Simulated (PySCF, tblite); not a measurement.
# C5H12AlAsO: geometry, infrared bands and NMR shifts

Wanted: the infrared bands and NMR shifts of C5H12AlAsO (`[H][As@OH14+]([H])([H])[Al@H-]([CH2]C)[C]1=COC1`), by calculation.

The runs use tblite 0.8.0 and PySCF 2.14.0, with density-fitted response routines of our own; the level of theory stands in each step. All values are computed, except where a source is named. Atoms count from 0, in the outputs and in this text.

### Step 1. Starting geometry

20 atoms, charge 0, multiplicity 1; geometry from: force field or distance geometry start.

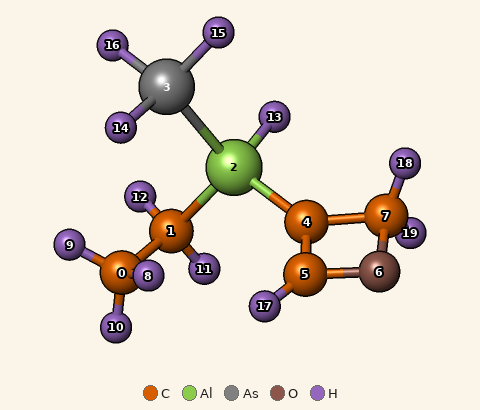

The starting geometry (carbon orange, aluminium green, arsenic grey, oxygen brown, hydrogen purple), atoms numbered; sticks join atoms by distance.

### Step 2. Optimising the geometry with GFN2-xTB

Job settings and geometry (Å):

```
{"job": {"kind": "relax", "xc": "GFN2-xTB", "basis": "xTB"}, "charge": 0, "multiplicity": 1}
C     -2.308100    -0.730900     0.392700
C     -1.683300    -0.472800    -0.972900
Al     0.038200     0.496100    -0.718300
As    -0.211200     2.566300     0.545800
C      1.430500    -0.664000     0.050800
C      1.545600    -1.397900     1.125600
O      2.814400    -1.753400     0.712300
C      2.788900    -1.005100    -0.452300
H     -1.485700    -0.734600     1.151300
H     -3.052000     0.062700     0.610700
H     -2.776700    -1.732300     0.367400
H     -1.507300    -1.431700    -1.490900
H     -2.334200     0.169400    -1.586000
H      0.501400     0.939000    -2.188600
H     -0.715900     2.327600     2.017900
H      1.136100     3.353200     0.556100
H     -1.314200     3.406500    -0.186900
H      0.927900    -1.627900     1.975400
H      3.450400    -0.126800    -0.533300
H      2.750100    -1.632800    -1.379800
```

The run is started by

```
> OMP_NUM_THREADS=1 python probes_run.py task.json out
```

This one command runs all jobs of the session in turn.

The log of the run:

```text
step      E/eV     max force
  0    -656.96646    6.545
  1    -657.66956    2.906
  2    -657.98596    1.695
  3    -658.33688    1.940
  4    -658.64763    1.459
  5    -658.82336    1.203
  6    -658.98070    0.892
  7    -659.04229    0.470
  8    -659.06636    0.333
  9    -659.08056    0.276
 10    -659.10049    0.367
 11    -659.11857    0.380
 12    -659.13400    0.340
 13    -659.14353    0.327
 14    -659.15028    0.215
 15    -659.15702    0.253
 16    -659.16440    0.263
 17    -659.17303    0.315
 18    -659.18251    0.292
 19    -659.19048    0.187
 20    -659.19567    0.149
 21    -659.19937    0.172
 22    -659.20299    0.194
 23    -659.20662    0.145
 24    -659.20988    0.115
 25    -659.21291    0.167
 26    -659.21655    0.262
 27    -659.22159    0.297
 28    -659.22768    0.232
 29    -659.23376    0.187
 30    -659.23940    0.181
 31    -659.24512    0.204
 32    -659.25150    0.227
 33    -659.25722    0.154
 34    -659.26068    0.115
 35    -659.26265    0.100
 36    -659.26449    0.107
 37    -659.26695    0.138
 38    -659.26994    0.146
 39    -659.27278    0.164
 40    -659.27520    0.162
 41    -659.27762    0.122
 42    -659.28101    0.133
 43    -659.28450    0.135
 44    -659.28774    0.102
 45    -659.28989    0.093
 46    -659.29132    0.076
 47    -659.29228    0.084
 48    -659.29297    0.069
 49    -659.29357    0.063
 50    -659.29423    0.064
 51    -659.29502    0.085
 52    -659.29592    0.082
 53    -659.29685    0.063
 54    -659.29786    0.076
 55    -659.29906    0.087
 56    -659.30060    0.096
 57    -659.30212    0.093
 58    -659.30325    0.081
 59    -659.30408    0.071
 60    -659.30490    0.063
 61    -659.30564    0.068
 62    -659.30642    0.068
 63    -659.30717    0.055
 64    -659.30797    0.062
 65    -659.30889    0.070
 66    -659.30998    0.076
 67    -659.31113    0.078
 68    -659.31217    0.058
 69    -659.31294    0.058
 70    -659.31352    0.062
 71    -659.31399    0.051
 72    -659.31441    0.047
 73    -659.31476    0.040
 74    -659.31501    0.040
 75    -659.31523    0.031
 76    -659.31549    0.041
 77    -659.31580    0.047
 78    -659.31619    0.068
 79    -659.31666    0.076
 80    -659.31721    0.066
 81    -659.31776    0.048
 82    -659.31825    0.050
 83    -659.31871    0.048
 84    -659.31917    0.048
 85    -659.31959    0.040
 86    -659.31991    0.035
 87    -659.32014    0.038
 88    -659.32037    0.043
 89    -659.32067    0.047
 90    -659.32100    0.039
 91    -659.32130    0.037
 92    -659.32152    0.040
 93    -659.32174    0.036
 94    -659.32199    0.035
 95    -659.32227    0.040
 96    -659.32254    0.035
 97    -659.32280    0.035
 98    -659.32309    0.041
 99    -659.32339    0.045
100    -659.32370    0.042
101    -659.32395    0.034
102    -659.32422    0.037
103    -659.32454    0.040
104    -659.32483    0.029
105    -659.32505    0.029
106    -659.32529    0.039
107    -659.32566    0.051
108    -659.32619    0.059
109    -659.32670    0.049
110    -659.32703    0.043
111    -659.32723    0.034
112    -659.32744    0.033
113    -659.32772    0.037
114    -659.32798    0.032
115    -659.32816    0.039
116    -659.32830    0.032
117    -659.32847    0.033
118    -659.32878    0.040
119    -659.32903    0.036
120    -659.32926    0.039
121    -659.32946    0.038
122    -659.32975    0.037
123    -659.33017    0.053
124    -659.33075    0.056
125    -659.33131    0.052
126    -659.33174    0.044
127    -659.33204    0.042
128    -659.33232    0.045
129    -659.33262    0.050
130    -659.33290    0.046
131    -659.33313    0.033
132    -659.33329    0.032
133    -659.33341    0.030
134    -659.33362    0.032
135    -659.33385    0.038
136    -659.33411    0.043
137    -659.33431    0.045
138    -659.33451    0.049
139    -659.33469    0.045
140    -659.33496    0.035
141    -659.33526    0.041
142    -659.33552    0.052
143    -659.33579    0.067
144    -659.33615    0.071
145    -659.33651    0.056
146    -659.33682    0.059
147    -659.33711    0.045
148    -659.33741    0.044
149    -659.33771    0.043
150    -659.33804    0.033
151    -659.33828    0.033
152    -659.33848    0.027
153    -659.33868    0.033
154    -659.33890    0.037
155    -659.33911    0.046
156    -659.33938    0.043
157    -659.33977    0.047
158    -659.34038    0.064
159    -659.34124    0.082
160    -659.34232    0.103
161    -659.34349    0.108
162    -659.34491    0.087
163    -659.34612    0.086
164    -659.34700    0.095
165    -659.34741    0.100
166    -659.34819    0.057
167    -659.34854    0.054
168    -659.34899    0.044
169    -659.34988    0.054
170    -659.35042    0.060
171    -659.35092    0.068
172    -659.35120    0.052
173    -659.35157    0.066
174    -659.35193    0.079
175    -659.35241    0.063
176    -659.35278    0.070
177    -659.35321    0.065
178    -659.35363    0.059
179    -659.35404    0.043
180    -659.35450    0.055
181    -659.35382    0.116
182    -659.35540    0.046
183    -659.35584    0.046
184    -659.35671    0.075
185    -659.35709    0.043
186    -659.35741    0.033
187    -659.35785    0.025
188    -659.35798    0.023
189    -659.35818    0.031
190    -659.35831    0.025
191    -659.35837    0.023
192    -659.35842    0.015
193    -659.35848    0.013
194    -659.35854    0.018
195    -659.35860    0.019
196    -659.35865    0.022
197    -659.35871    0.025
198    -659.35881    0.027
199    -659.35896    0.038
200    -659.35919    0.047
201    -659.35947    0.047
202    -659.35980    0.037
203    -659.36016    0.037
204    -659.36054    0.033
205    -659.36095    0.038
206    -659.36127    0.031
207    -659.36149    0.024
208    -659.36168    0.024
209    -659.36189    0.023
210    -659.36207    0.033
211    -659.36226    0.031
212    -659.36245    0.032
213    -659.36266    0.026
214    -659.36276    0.026
215    -659.36287    0.022
216    -659.36296    0.022
217    -659.36306    0.032
218    -659.36318    0.036
219    -659.36334    0.028
220    -659.36363    0.036
221    -659.36391    0.041
222    -659.36434    0.047
223    -659.36477    0.049
224    -659.36525    0.049
225    -659.36574    0.059
226    -659.36626    0.047
227    -659.36696    0.064
228    -659.36763    0.050
229    -659.36816    0.044
230    -659.36853    0.052
231    -659.36896    0.060
232    -659.36940    0.050
233    -659.36979    0.034
234    -659.37014    0.033
235    -659.37033    0.028
236    -659.37047    0.025
237    -659.37059    0.034
238    -659.37076    0.044
239    -659.37094    0.041
240    -659.37112    0.024
241    -659.37120    0.018
242    -659.37124    0.013
243    -659.37129    0.011
244    -659.37132    0.011
245    -659.37134    0.008
```

Step by step: (not every step is listed)

```tsv
step	energy from step 0 (eV)	largest force (eV/Å)
0	0.0000	6.5449
1	-0.7031	2.9057
2	-1.0195	1.6954
3	-1.3704	1.9404
4	-1.6812	1.4594
5	-1.8569	1.2034
6	-2.0142	0.8916
7	-2.0758	0.4701
8	-2.0999	0.3330
31	-2.2787	0.2044
54	-2.3314	0.0762
77	-2.3493	0.0465
100	-2.3572	0.0424
123	-2.3637	0.0532
146	-2.3704	0.0592
169	-2.3834	0.0539
192	-2.3920	0.0154
215	-2.3964	0.0225
238	-2.4043	0.0439
240	-2.4047	0.0243
241	-2.4047	0.0181
242	-2.4048	0.0134
243	-2.4048	0.0110
244	-2.4049	0.0107
245	-2.4049	0.0081
```

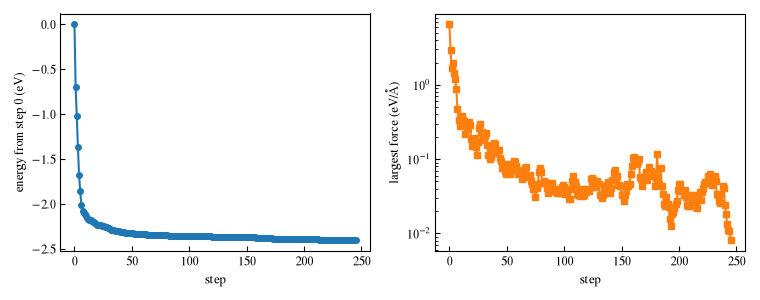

Energy and force, step by step.

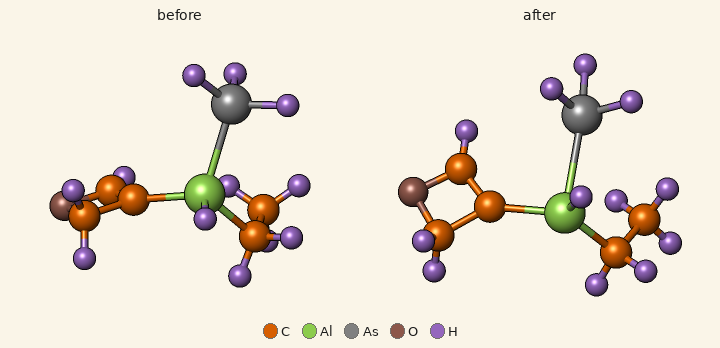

Before and after, at one scale.

Close pairs (by a distance rule), those that changed most:

```tsv
bond	before (Å)	after (Å)	change (Å)
Al2–As3	2.438	2.669	+0.230
As3–H16	1.568	1.488	-0.080
As3–H15	1.560	1.483	-0.077
As3–H14	1.574	1.506	-0.069
O6–C7	1.385	1.443	+0.059
C4–C5	1.307	1.358	+0.051
C4–C7	1.488	1.530	+0.042
Al2–H13	1.604	1.568	-0.036
```

The next job starts from the end point, and lists it.

### Step 3. Infrared spectrum with GFN2-xTB

Job settings and geometry (Å):

```
{"job": {"kind": "ir", "xc": "GFN2-xTB", "basis": "xTB"}, "charge": 0, "multiplicity": 1}
C     -2.705594    -0.455629     0.010259
C     -1.741657    -0.669237    -1.169725
Al     0.014820     0.287190    -0.998502
As    -0.366217     1.794763     1.170241
C      1.648746    -0.506903    -0.219150
C      2.228796    -0.429408     1.006067
O      3.314345    -1.234465     0.791269
C      2.829064    -1.420828    -0.554949
H     -2.232714    -0.760511     0.948973
H     -2.975674     0.601420     0.100054
H     -3.624823    -1.029776    -0.109957
H     -1.578804    -1.753940    -1.277872
H     -2.264109    -0.371724    -2.092880
H      0.230650     1.605682    -1.819248
H     -0.580933     2.264399     2.584433
H      0.836706     2.652012     1.039079
H     -1.222438     2.901169     0.662698
H      2.049022     0.046095     1.961042
H      3.541664    -1.043122    -1.286820
H      2.594004    -2.466510    -0.748049
```

The log of the run:

```text
mode    cm-1     km/mol
  1      28.7      0.12
  2      29.2      0.16
  3      56.4      1.28
  4      71.6      0.73
  5      89.4      0.34
  6     111.2      1.02
  7     130.7      0.06
  8     144.7      0.72
  9     153.5      3.14
 10     170.8      1.88
 11     188.3      6.25
 12     225.6      7.85
 13     257.2      5.23
 14     382.1      7.22
 15     425.8     11.99
 16     474.3     75.38
 17     513.6    318.64
 18     570.3     68.71
 19     656.7    467.41
 20     782.5      0.11
 21     904.7     12.85
 22     913.1      2.00
 23     936.9      6.71
 24     952.7    341.64
 25     967.8     14.73
 26     996.2    124.65
 27     999.1     52.29
 28    1023.2     89.67
 29    1027.8     10.31
 30    1028.2     83.97
 31    1076.4      4.21
 32    1085.7      0.19
 33    1182.6      1.35
 34    1219.0     10.40
 35    1235.0     24.95
 36    1238.5     93.14
 37    1392.7      0.12
 38    1427.3      6.99
 39    1451.4      0.62
 40    1483.9      1.75
 41    1498.2      3.78
 42    1546.9    137.35
 43    1664.8    312.01
 44    1882.5    742.56
 45    2007.1    540.74
 46    2047.3    411.87
 47    2843.5     61.28
 48    2864.4     28.86
 49    2933.5     57.10
 50    2943.6     58.97
 51    2989.8     48.21
 52    2990.2     30.05
 53    2996.6     26.65
 54    3018.0     70.56
```

Hardware: 1 thread of Arm Neoverse N1, shared host.

The strongest bands and the atoms that carry them (share of the mass-weighted mode):

```tsv
cm⁻¹	km/mol	atoms
514	318.6	H13 80 %, Al2 15 %
657	467.4	H13 47 %, Al2 26 %, C1 11 %
953	341.6	H14 37 %, H15 33 %, H16 25 %
1547	137.3	C4 50 %, C5 44 %
1665	312.0	H13 96 %
1882	742.6	H14 99 %
2007	540.7	H16 96 %
2047	411.9	H15 96 %
```

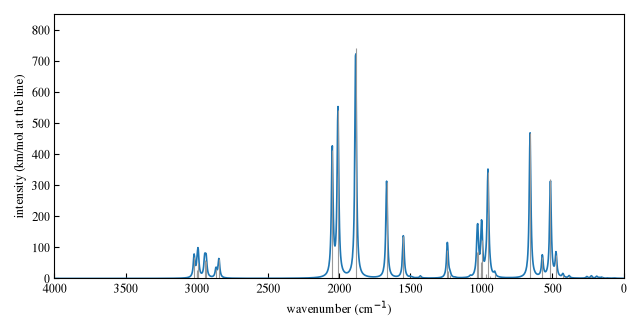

The infrared spectrum from these modes, unscaled. Lines are broadened to a width of 14 cm⁻¹ (Lorentzian).

### Step 4. NMR shieldings: PBE0/pcSseg-1

The job, as its differences from that of step 3:

```diff
@@ -1,2 +1,2 @@
-{"job": {"kind": "ir", "xc": "GFN2-xTB", "basis": "xTB"}, "charge": 0, "multiplicity": 1}
+{"job": {"kind": "nmr", "xc": "PBE0", "basis": "pcSseg-1"}, "charge": 0, "multiplicity": 1}
 C     -2.705594    -0.455629     0.010259
```

Level: GIAO PBE0/pcSseg-1 NMR shielding, non-relativistic, gas phase.

The log of the run:

```text
coarse grid: 74432 points
cycle   1  E = -2750.0824016809  dE = -2.415e-02  |g| = 9.606e-01  |ddm| = 3.975e+00
cycle   2  E = -2750.0049568113  dE =  7.744e-02  |g| = 1.057e+00  |ddm| = 1.361e+00
cycle   3  E = -2750.1957332805  dE = -1.908e-01  |g| = 1.958e-01  |ddm| = 8.616e-01
cycle   4  E = -2750.2019637293  dE = -6.230e-03  |g| = 6.852e-02  |ddm| = 1.384e-01
cycle   5  E = -2750.2026821663  dE = -7.184e-04  |g| = 1.846e-02  |ddm| = 5.553e-02
cycle   6  E = -2750.2027482542  dE = -6.609e-05  |g| = 7.472e-03  |ddm| = 1.922e-02
cycle   7  E = -2750.2027613499  dE = -1.310e-05  |g| = 1.648e-03  |ddm| = 7.164e-03
cycle   8  E = -2750.2027619634  dE = -6.135e-07  |g| = 3.939e-04  |ddm| = 1.591e-03
final grid: 156680 points
cycle   9  E = -2750.2027707888  dE = -9.032e-08  |g| = 4.392e-04  |ddm| = 2.350e-03
cycle  10  E = -2750.2027707598  dE =  2.903e-08  |g| = 5.596e-04  |ddm| = 8.891e-04
cycle  11  E = -2750.2027708330  dE = -7.326e-08  |g| = 3.483e-05  |ddm| = 4.817e-04
cycle  12  E = -2750.2027708332  dE = -2.124e-10  |g| = 1.478e-05  |ddm| = 3.849e-05
converged SCF energy = -2750.2027708332

GIAO shielding tensors (ppm)
atom      isotropic    diamagn.    paramagn.     s11        s22        s33       span
  0 C      168.358     246.862     -78.503    155.535    171.529    178.011     22.477
  1 C      182.173     249.779     -67.607    178.878    180.298    187.342      8.464
  2 Al     364.723     796.706    -431.983    293.731    396.156    404.282    110.551
  3 As    1923.984    2880.053    -956.069   1856.463   1939.991   1975.497    119.035
  4 C       49.045     247.370    -198.326    -39.698     42.988    143.843    183.541
  5 C       10.409     257.683    -247.274    -87.696     36.031     82.891    170.587
  6 O      133.473     405.629    -272.156     19.874    134.906    245.639    225.765
  7 C      102.029     252.292    -150.263     77.239     85.094    143.754     66.515
  8 H       30.572      31.583      -1.011     26.586     30.450     34.680      8.094
  9 H       30.762      30.895      -0.132     26.167     31.037     35.083      8.916
 10 H       30.038      27.930       2.108     24.494     27.581     38.038     13.543
 11 H       31.208      31.030       0.178     27.089     28.757     37.777     10.688
 12 H       31.171      29.869       1.302     26.672     28.711     38.129     11.457
 13 H       26.540      30.118      -3.578     23.230     25.232     31.159      7.928
 14 H       28.278      29.076      -0.798     21.041     22.133     41.661     20.620
 15 H       28.932      30.922      -1.990     21.747     23.109     41.939     20.191
 16 H       28.951      30.131      -1.181     21.965     22.870     42.017     20.052
 17 H       24.577      33.397      -8.819     22.168     23.695     27.869      5.702
 18 H       26.293      28.549      -2.255     23.750     25.936     29.193      5.443
 19 H       26.294      29.465      -3.170     23.767     26.055     29.061      5.293
```

Run time: 94 s. Hardware: 1 thread of Arm Neoverse N1, shared host; peak memory 0.97 GiB.

Shifts follow as δ = σ(reference) − σ, with reference shieldings (ppm) from runs at the same level and on the same kind of geometry: ¹H TMS 31.72, ¹³C TMS 186.9, ¹⁷O H2O 336.1, ²⁷Al AlH4- 490.0, ⁷⁵As AsH3 1989. The references are single molecules in the gas phase, so shifts against H2O, NH3, PH3, H3PO4 or CFCl3 are not on the usual liquid scales and can be off by tens of ppm. Shifts against hydride references such as AlH4− lie on their own scale. Atoms listed in one row are averaged.

```tsv
atoms	environment	σ (ppm)	δ (ppm)
C5	carbon bonded to C, O, H	10.4	176.5
C4	carbon bonded to 2 C, Al	49.0	137.9
C7	carbon bonded to C, O, 2 H	102.0	84.9
C0	carbon bonded to C, 3 H	168.4	18.6
C1	carbon bonded to C, Al, 2 H	182.2	4.8
H17	hydrogen on a carbon bonded to C, O	24.58	7.14
H18	hydrogen on a carbon bonded to C, O	26.29	5.42
H19	hydrogen on a carbon bonded to C, O	26.29	5.42
H13	hydrogen on an aluminium bonded to 2 C, As	26.54	5.18
H14	hydrogen on an arsenic bonded to Al	28.28	3.44
H15	hydrogen on an arsenic bonded to Al	28.93	2.79
H16	hydrogen on an arsenic bonded to Al	28.95	2.77
H8, H9, H10	hydrogen on a carbon bonded to C	30.46	1.26
H12	hydrogen on a carbon bonded to C, Al	31.17	0.55
H11	hydrogen on a carbon bonded to C, Al	31.21	0.51
Al2	aluminium bonded to 2 C, As, H	364.7	125.2
As3	arsenic bonded to Al, 3 H	1924	65
O6	oxygen bonded to 2 C	133.5	202.6
```

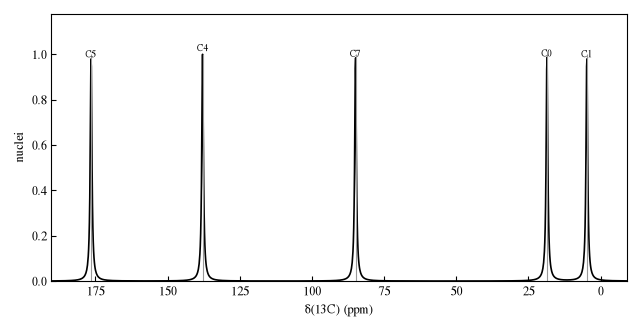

¹³C lines at the computed shifts, without couplings. Lines are broadened to a width of 0.69 ppm (Lorentzian).

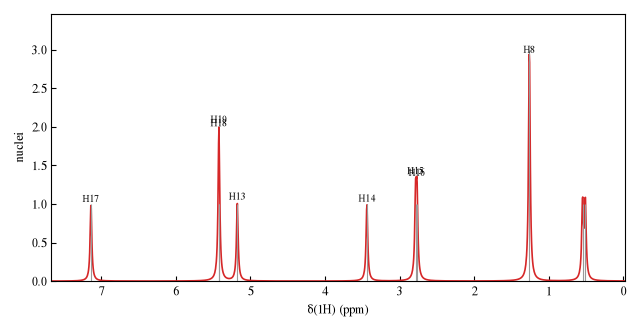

¹H lines at the computed shifts, without couplings. Lines are broadened to a width of 0.03 ppm (Lorentzian).

Charges from the same density, by scheme (e):

```tsv
atoms	Mulliken	IAO	Hirshfeld	ESP fit
C0	-0.30	-0.39	-0.13	-0.22
C1	-0.64	-0.61	-0.22	-0.35
Al2	0.93	0.67	0.38	0.73
As3	-0.27	0.22	0.25	-0.02
C4	-0.60	-0.44	-0.23	-0.57
C5	0.18	0.06	0.00	0.07
O6	-0.44	-0.37	-0.15	-0.37
C7	0.14	-0.03	0.00	0.28
```

ESP fit charges:

C0 -0.22; C1 -0.35; Al2 0.73; As3 -0.02; C4 -0.57; C5 0.07; O6 -0.37; C7 0.28; H8 0.04; H9 0.07; H10 0.08; H11 0.07; H12 0.06; H13 -0.31; H14 0.07; H15 0.03; H16 0.05; H17 0.17; H18 0.06; H19 0.05

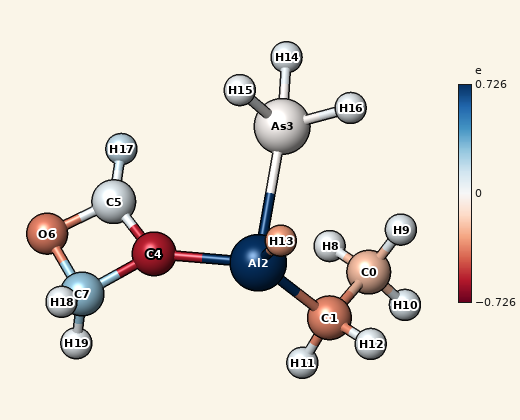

ESP fit charges, as colours on the atoms.

Mayer bond orders: C0–C1 1.06, C1–Al2 0.82, Al2–As3 0.20, Al2–C4 0.80, C4–C5 1.72, C5–O6 1.01, O6–C7 0.89, C7–C4 1.07.

Ring of atoms C4, C5, O6, C7: NICS(0) 0.4, NICS(1) -1.6, NICS(1)zz -0.6 ppm (means of both faces).

### Step 5. Results

```
                                                              quantity                                                           value
                             strongest single infrared mode (GFN2-xTB)                                           1882 cm⁻¹, 743 km/mol
                                          zero-point energy (GFN2-xTB)                                                   89.0 kcal/mol
                                ¹³C shifts against TMS (PBE0/pcSseg-1)                               176.5, 137.9, 84.9, 18.6, 4.8 ppm
¹H shifts against TMS (PBE0/pcSseg-1, means over atoms taken as alike)  7.14, 5.42, 5.42, 5.18, 3.44, 2.79, 2.77, 1.26, 0.55, 0.51 ppm
                             ²⁷Al shifts against AlH4- (PBE0/pcSseg-1)                                                       125.2 ppm
                              ⁷⁵As shifts against AsH3 (PBE0/pcSseg-1)                                                          65 ppm
                                ¹⁷O shifts against H2O (PBE0/pcSseg-1)                                                       202.6 ppm
```

**Reading.** The optimisation took 245 steps and gained 2.405 eV; among the close pairs (by a distance rule), Al2–As3 changed most, from 2.438 to 2.669 Å. All 54 modes are real, so the xTB geometry is a minimum. The strongest single mode, at 1882 cm⁻¹, moves mainly H14. GFN2-xTB is a fitted tight-binding method: band positions and strengths are rough. Its intensities can rank the bands wrongly. At PBE0/pcSseg-1: The largest span, 226 ppm, is at O6, where the paramagnetic term is -272 ppm. Spin-orbit coupling is left out, which matters for shieldings and couplings at and beside the heavy atoms.
